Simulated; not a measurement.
# puckered PbS monolayer: electron bands in an electric field

Puckered PbS monolayer, with a = 4.205 Å in the plane. A PBE calculation by the program (a plane-wave cutoff of 420 eV and 10 × 10 × 1 k-points). The field stands at right angles to the layer. Each panel has its zero at its own valence-band top.

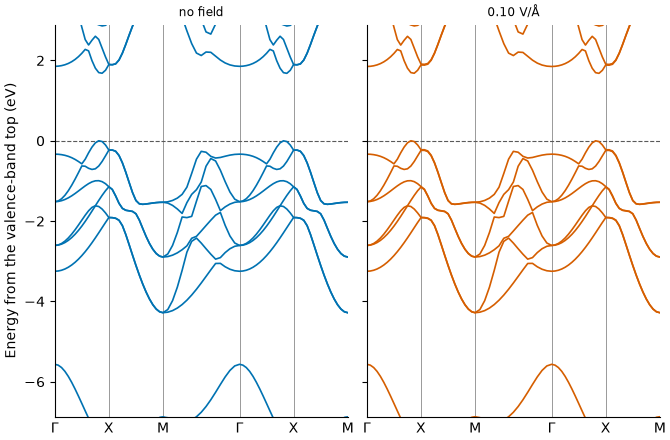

| field | gap on the path (eV) | smallest vertical gap (eV) | valence top | conduction bottom |
| --- | --- | --- | --- | --- |
| no field | 1.68 | 1.70 | between X and Γ (about 19 % of the way from X) | between X and Γ (about 13 % of the way from X) |
| 0.10 V/Å | 1.68 | 1.70 | between X and Γ (about 19 % of the way from X) | between X and Γ (about 13 % of the way from X) |

The gap on this path changes by less than 0.01 eV. PBE as a rule gives too small a gap, so the measured one is probably larger. Spin–orbit coupling is left out.

What the underlying runs cost (PBE-D3(BJ), PbS, 4 atoms, k-mesh 10×10×1, cutoff 420 eV), all on 2 threads of AMD EPYC 9R45 (Zen 5), shared host:

| run | wall time |
| --- | --- |
| SCF, bands and DOS | 11 s |
| SCF and bands | 12 s |
